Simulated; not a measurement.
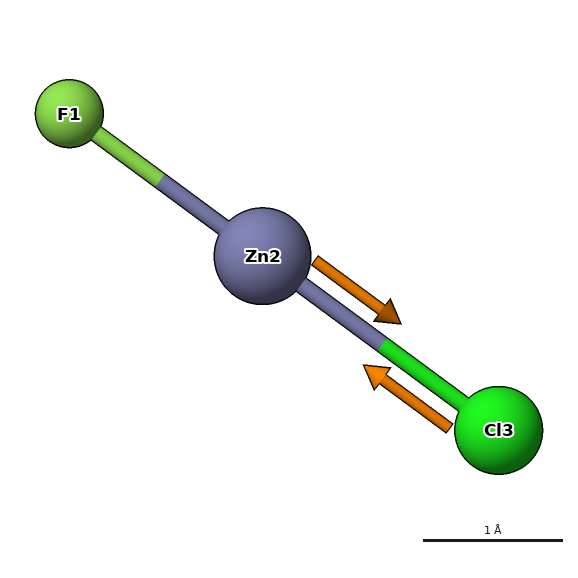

Arrows show the forces on the atoms, 1 Å of arrow for 1 eV/Å; forces under a tenth of the largest aren't drawn. Level of theory: PBE0-D4/def2-TZVP.

Question: Which bond do the forces act along most?

Answer: Zn2–Cl3, now 2.126 Å: the forces pull its atoms together, so a first step downhill shortens it.

List the force components in the frame of the picture (x right, y up, z towards the viewer), in eV/Å.

```tsv
atom	Fx	Fy	Fz
F1	0.00	0.00	0.00
Zn2	0.64	−0.47	0.02
Cl3	−0.63	0.47	−0.02
```

Time and hardware: the run behind this (3 atoms in its input) took 1.4 s on 2 threads (processor not recorded). The program was a development build.
